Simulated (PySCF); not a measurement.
Consider C₆H₈N₂S.

```
atom    x (Å)    y (Å)    z (Å)
   C   3.3805  -0.7442   0.0862
   C   2.0137  -0.2496  -0.1794
   N   1.6616   0.4313  -1.2055
   N   0.3807   0.7719  -1.2292
   C  -0.2963   0.3622  -0.2165
   C  -1.7156   0.6155  -0.0239
   C  -2.2639   0.8148   1.3670
   C  -2.5857  -0.4339   0.6223
   S   0.6807  -0.5504   0.9323
   H   3.7551  -0.3328   1.0228
   H   4.0310  -0.4400  -0.7289
   H   3.3834  -1.8305   0.1672
   H  -2.1367   1.2042  -0.8286
   H  -1.5679   0.7542   2.1904
   H  -3.0357   1.5570   1.4978
   H  -3.5826  -0.5663   0.2318
   H  -2.1093  -1.3515   0.9338
```

Geometry: GFN2-xTB.

Computed with PBE0/pcSseg-1, SCF density, gas phase, non-relativistic in PySCF.

**What will maps of the electron density and electron localisation function show?**

C–N (1.28 Å): ρ at the midpoint is about 2.7 e/Å³; the ELF peaks at about 0.90 between the atoms, as expected for localised, covalent bonding.
N–N (1.33 Å): the density is about 2.6 e/Å³ at the midpoint; the ELF peaks at about 0.90 between the atoms (localised, covalent bonding).
C–C (1.45 Å): the density is about 1.9 e/Å³ at the midpoint; the ELF peaks at about 0.95 between the atoms; a covalent bond.
C–S (1.76 Å): ρ at the midpoint is about 1.4 e/Å³; the ELF peaks at about 0.90 between the atoms: localised, covalent bonding.

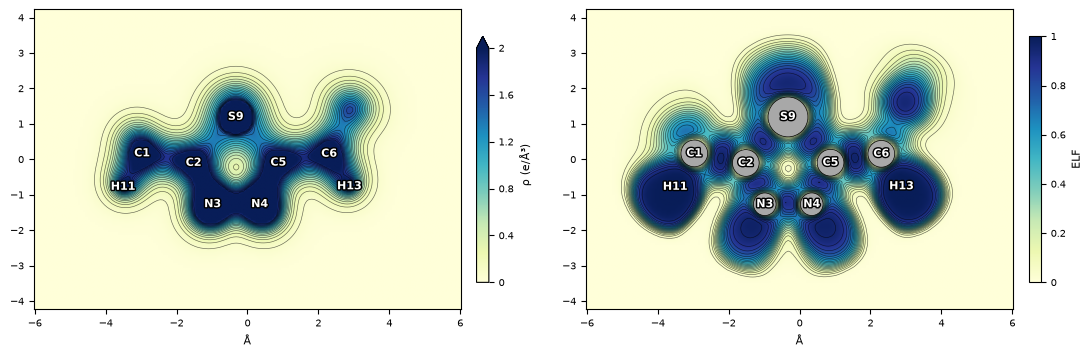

Computed electron density and electron localisation function on the plane of atoms N3, C2 and S9, in this order. Grey discs cover the atomic cores in the ELF map. 

Timing: the PBE0/pcSseg-1 NMR shielding run behind this (17 atoms in its input) needed 35 s on one thread of Arm Neoverse V2, with a peak memory of 0.87 GiB. The host was shared, so the time is rough.
